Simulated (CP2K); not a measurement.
# Trimethyl borate: C 1s absorption

The C K edge of one free molecule of trimethyl borate (C₃H₉BO₃), computed by linear-response time-dependent DFT in CP2K (PBE with 45 % exact exchange, aug-cc-pVDZ basis) at a relaxed geometry; the core level is corrected by the GW2X method. Each line is drawn as a Gaussian of 0.4 eV full width. The dashed line marks the ionisation threshold.

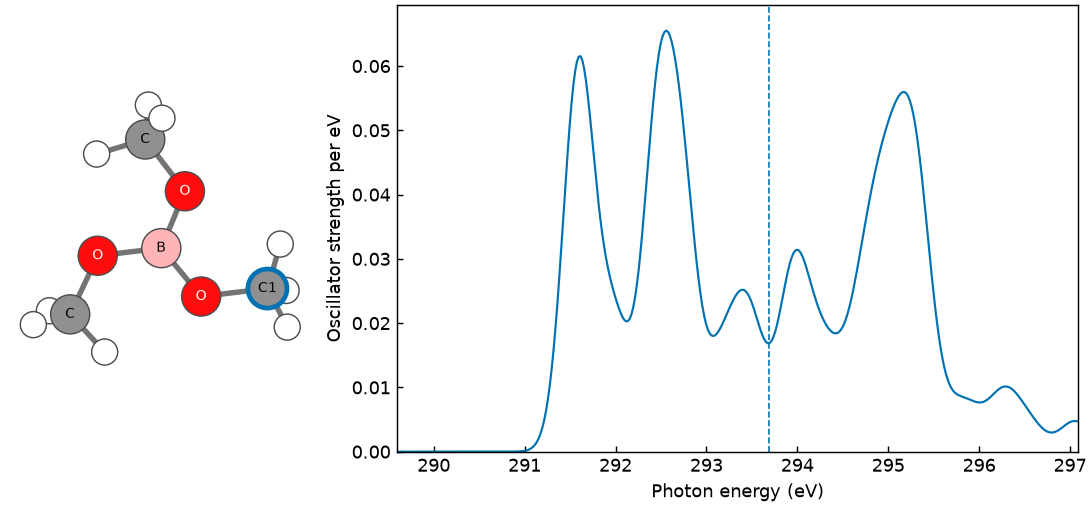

The first maximum lies at 291.6 eV, 2.1 eV below the threshold at 293.7 eV. C1 stands for three atoms with the same bonds; the curves are for one atom. C 1s lines computed in this way lie anywhere from about right to 2.5 eV too high, depending on the molecule; vibrations are left out. Past the threshold the finite basis replaces the continuum by separate lines, which shouldn't be read one by one.

The run (CP2K, core-level spectrum, PBEh(45%), all-electron, C3H9BO3, 16 atoms, basis aug-cc-pVDZ) took 27 s on 4 threads of Arm Neoverse V1, shared host.
